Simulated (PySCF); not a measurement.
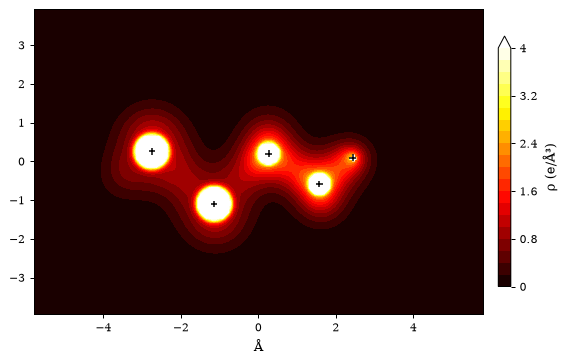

The total electron density on a plane through atoms (crosses mark nuclei in the plane).

These are results of CAM-B3LYP/def2-SVPD, SCF density, gas phase (PySCF 2.14.0), not measurements.

Candidates:
A. CH₉B₂N₃Si (SMILES BN1[SiH2]CNB1N)
B. C₄H₁₁P₂ (SMILES CC(C)(C)[P-]P) (charge −1)

Q: Which candidate gave the map?

A: Candidate B: C₄H₁₁P₂ on the plane of atoms C2, P5 and P6, which holds C, P and H. C–C (1.53 Å): ρ at the midpoint is about 1.6 e/Å³. C–P (1.91 Å): ρ is about 1 e/Å³ halfway.

Run times: of two timed runs behind this (TDDFT CAM-B3LYP/def2-SVPD), the shorter took 33 s of wall time and the longer 81 s, on one thread of Arm Neoverse N1 or Intel Xeon 6975P-C. Shared hosts.
